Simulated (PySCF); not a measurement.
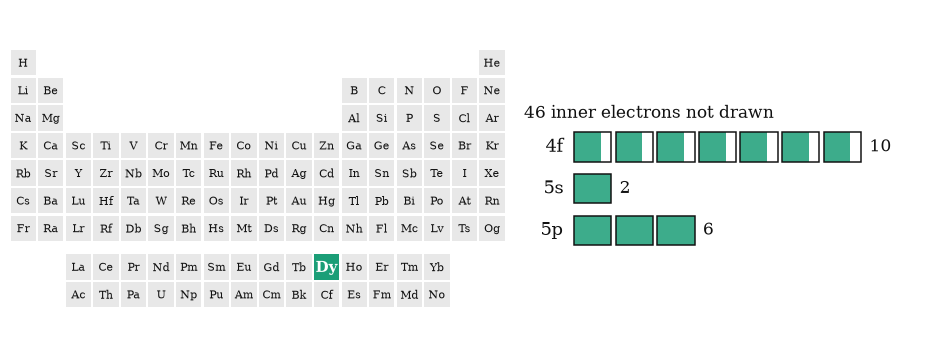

**Figure 1.** Left, the place of dysprosium in the periodic table; right, the outer shells of the nominal configuration: a box for each of the 2l + 1 orbitals, shaded by the share of the shell that is filled, with the electron count at the right.

## Atomic calculation for Dy²⁺

Dy²⁺, configuration 1s2 2s2 2p6 3s2 3p6 3d10 4s2 4p6 4d10 4f10 5s2 5p6, multiplicity 5. Computed at this level: unrestricted B97-3, x2c-TZVPPall, spin-free X2C-1e, Gaussian nucleus (PySCF).

## The input
```python
from pyscf import gto, scf, dft, mp, cc
import basis_set_exchange as bse
mol = gto.M(atom="Dy 0 0 0", charge=2, spin=4, symmetry="D2h",
            basis=gto.basis.parse(bse.get_basis("x2c-TZVPPall", elements=["Dy"], fmt="nwchem")),
            nucmod="G")
mf = dft.UKS(mol, xc="HYB_GGA_XC_B97_3").sfx2c1e()
mf.irrep_nelec = {'Ag': (9, 9), 'B1g': (2, 2), 'B2g': (2, 2), 'B3g': (2, 2), 'Au': (1, 0), 'B1u': (6, 4), 'B2u': (6, 6), 'B3u': (6, 5)}
mf.kernel()
```

The script is an equivalent of what the driver set up; the driver started from orbitals of its own, so the log can be shorter than this script's would be, and it computed the properties (radii, ⟨L²⟩, response) afterwards. It held the occupations shell by shell, which the script's counts by irreducible representation don't always enforce.

Hardware: 1 CPU thread, shared host.

## The program's output (extracts)
```
damping factor = 0
level_shift factor = 0
DIIS = <class 'pyscf.scf.diis.CDIIS'>
diis_start_cycle = 1
diis_space = 10
diis_damp = 0
SCF conv_tol = 1e-09
SCF conv_tol_grad = None
number electrons alpha = 34  beta = 30
XC functionals = HYB_GGA_XC_B97_3
    T. W. Keal and D. J. Tozer.,  J. Chem. Phys. 123, 121103 (2005)
cycle= 1 E= -12155.692857331  delta_E= -0.0169  |g|= 0.31  |ddm|= 0.234
cycle= 2 E= -12155.6685574733  delta_E= 0.0243  |g|= 0.607  |ddm|= 0.307
cycle= 3 E= -12155.7023119936  delta_E= -0.0338  |g|= 0.0118  |ddm|= 0.176
cycle= 4 E= -12155.7023344851  delta_E= -2.25e-05  |g|= 0.00388  |ddm|= 0.00752
cycle= 5 E= -12155.7023361002  delta_E= -1.62e-06  |g|= 0.000237  |ddm|= 0.00186
cycle= 6 E= -12155.7023361059  delta_E= -5.76e-09  |g|= 3.68e-05  |ddm|= 8.19e-05
cycle= 7 E= -12155.7023361061  delta_E= -1.71e-10  |g|= 8.04e-07  |ddm|= 1.89e-05
converged SCF energy = -12155.7023361061  <S^2> = 6.0037804  2S+1 = 5.0015119
```

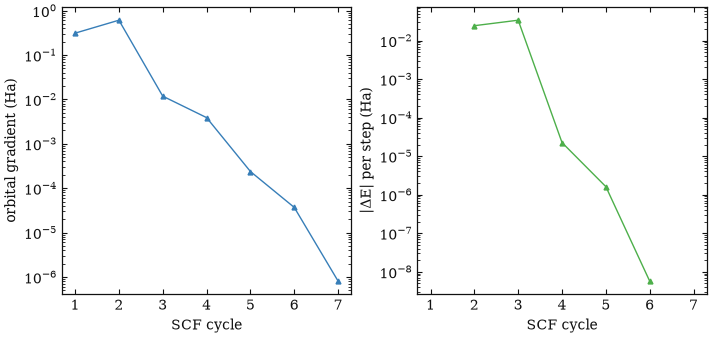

**Figure 2.** Convergence: orbital gradient and change of the energy from step to step (the smallest changes aren't drawn) against the SCF cycle. The residual falls almost steadily, with no more than small rises or pauses. It goes from 0.31 to 8.0×10⁻⁷ in 7 steps.

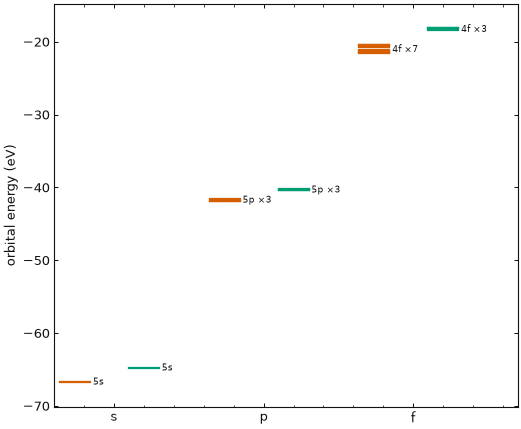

**Figure 3.** Orbital energies of the mean field, from the top down to −66.7 eV, by angular momentum, α spin at the left of each column and β at the right; ×n counts the orbitals under one label. The highest filled orbital is 4f β at −18.2 eV, the lowest empty one s α at −13.1 eV.

## Summary

- outcome: converged
- total energy: −12155.7023 hartree
- ⟨S²⟩: 6.004
- ⟨L²⟩: 34.01
- SCF iterations: 7
- CPU time: 7.9 s (integrals apart)

## Remarks

⟨L²⟩ departs from that of the intended term, so the determinant mixes terms.
